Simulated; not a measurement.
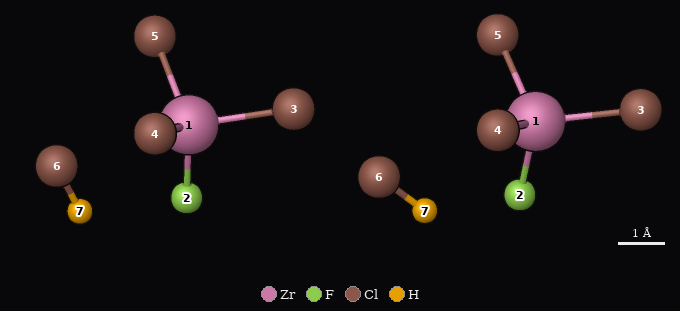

Two geometries of ZrHCl$_{4}$F, drawn at one scale. One is the start of a relaxation, the other its converged end. Style: ball-and-stick. Shown from a free direction.

All numbers below come from RKS BHLYP-D4/def2-SVP. Set-up: no spin polarisation; force threshold 0.03 eV/Å; at most 50 steps.

Which of the two is the end point?

Answer. The left one is the relaxed one. The run was meant to prepare an end point of a later path (reaction) calculation, from a guessed geometry; whether the relaxed structure still is that end point isn't judged here. Cl6 moves most after the best rigid fit: 0.48 Å. Largest moves by element: Cl 0.48 Å, Zr 0.17 Å, F 0.17 Å, H 0.11 Å. Among the contacts that change: Zr1–Cl6 3.716 → 3.084 Å, Cl6–H7 1.328 → 1.285 Å, Zr1–F2 1.944 → 1.901 Å, Zr1–Cl4 2.326 → 2.341 Å. Among the angles between lasting bonds that change: F2–Zr1–Cl3 107.6° → 101.5°, F2–Zr1–Cl4 111.4° → 115.8°, Cl3–Zr1–Cl4 107.2° → 103.5°. Over 7 accepted moves (8 points after the start) the energy falls by 3.05 kcal/mol. Largest force component: 1.2 eV/Å at the start, 0.017 eV/Å at the end. The line search rejected the trial step at point 3 of the run, counted from 0. Cost: 25 s on 4 threads of Arm Neoverse V2, on a shared host, peak memory 0.34 GiB.
